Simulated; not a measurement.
**Geometry relaxation of Cu**

Cu (1 atom in the cell), set up with DFT, lda+u, plane waves, PAW.

The structure was built on a prototype by a generator; it need not be a known phase.

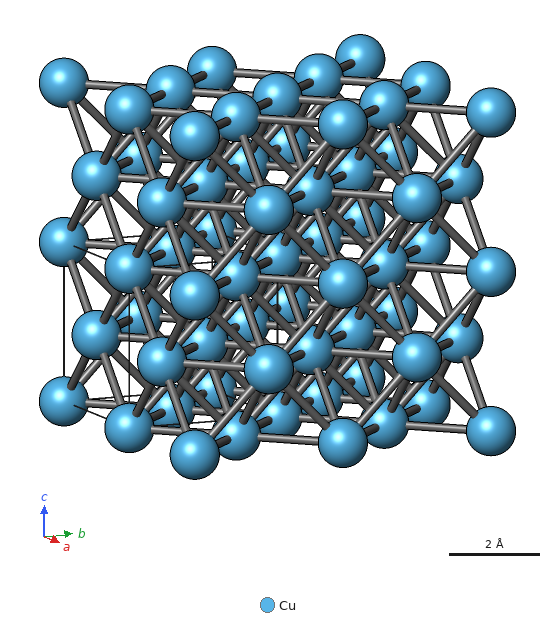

*The starting structure (ball-and-stick view of the cell 4 times as large as that of the calculation, set on its symmetry axes, repeated 2 × 2 × 2, seen slightly off an axis).*

## The input
```yaml
crystal:
  lattice:
    - [0.0, 1.8145933008, 1.8145933008]
    - [1.8145933008, 0.0, 1.8145933008]
    - [1.8145933008, 1.8145933008, 0.0]
  atoms:
    - { symbol: Cu, position: [0.0, 0.0, 0.0] }
kpoints:
  mp_grid: { grid: [20, 20, 20] }
scf:
  occupations: { method: fermi_dirac, width: 0.05 }
  max_iter: 75
hamiltonian:
  xc: lda+u
  pseudopotentials: { kind: paw }
output:
  forces: true
  stress: true
relax:
  f_tol: 0.005
  max_steps: 40
  cell: {}
```

Launched with:
```bash
dft run input.yaml --threads 2 --pin off --max-ram 4096MiB --backend cpu --events-out ev --progress --plain --runs-dir out
```

## Log
```
Error: YAML parse error: error: line 14 column 7: hamiltonian.xc: unknown variant `lda+u`, expected one of `lda`, `lda-pw`, `pw92`, `pbe`, `pbesol`, `rpbe`, `revpbe`, `blyp`, `pbe0`, `revpbe0`, `b3lyp`, `b3lyp5`, `hse06`, `wpbeh`, `hiss`, `lc_wpbe`, `cam_b3lyp`, `hf`, `r2scan`, `r2scanh`, `r2scan0`, `r2scan50`
  --> <input>:14:7
   |
12 |   max_iter: 75
13 | hamiltonian:
14 |   xc: lda+u
   |       ^ hamiltonian.xc: unknown variant `lda+u`, expected one of `lda`, `lda-pw`, `pw92`, `pbe`, `pbesol`, `rpbe`, `revpbe`, `blyp`, `pbe0`, `revpbe0`, `b3lyp`, `b3lyp5`, `hse06`, `wpbeh`, `hiss`, `lc_wpbe`, `cam_b3lyp`, `hf`, `r2scan`, `r2scanh`, `r2scan0`, `r2scan50`
15 |   pseudopotentials: { kind: paw }
16 | output:
   |
```

## Outcome

```json
{"quantity": "outcome", "value": "refused by the program"}
{"quantity": "space group (tolerance 0.01 Å)", "value": "Fm-3m (225)"}
{"quantity": "hardware", "value": "2 threads of Intel Xeon (Granite Rapids), 64 GiB of memory available, shared host"}
```

The input was spoiled on purpose: an unknown functional (`hamiltonian.xc`). The program refused the input: “YAML parse error: error: line 14 column 7: hamiltonian.xc: unknown variant `lda+u`, expected one of `lda`, `lda-pw`, `pw92`, `pbe`, `pbesol`, `rpbe`, `revpbe`, `blyp`, `pbe0`, `revpbe0`, `b3lyp`, `b3lyp5`, `hse06`, `wpbeh`, `hiss`, `lc_wpbe`, `cam_b3lyp`, `hf`, `r2scan`, `r2scanh`, `r2scan0`, `r2scan50` --> …”

Cost: the run behind this lasted 0.02 s of wall time on 2 threads of Arm Neoverse V1. The machine was shared with other jobs. The program was a development build.
